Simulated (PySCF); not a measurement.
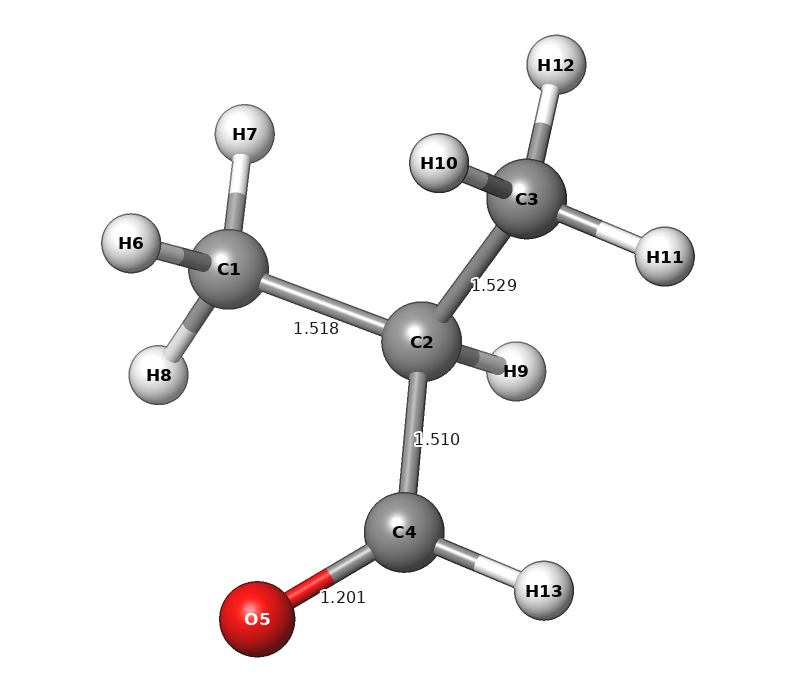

Bond lengths are marked in Å; every bond is drawn as one stick. The geometry was computed by an optimisation with PBE0-D3(BJ)/def2-SVP. No frequency run is at hand to confirm it as a minimum.

Question: Assign a bond order to each marked bond.

Answer: C1–C2 single; C2–C3 single; C2–C4 single; C4–O5 double.

Question: Give the structure as SMILES.

Answer: CC(C)C=O

The PBE0-D3(BJ)/def2-SVP geometry optimisation behind this (13 atoms in its input) took 79 s (wall time) on one thread (processor not recorded).
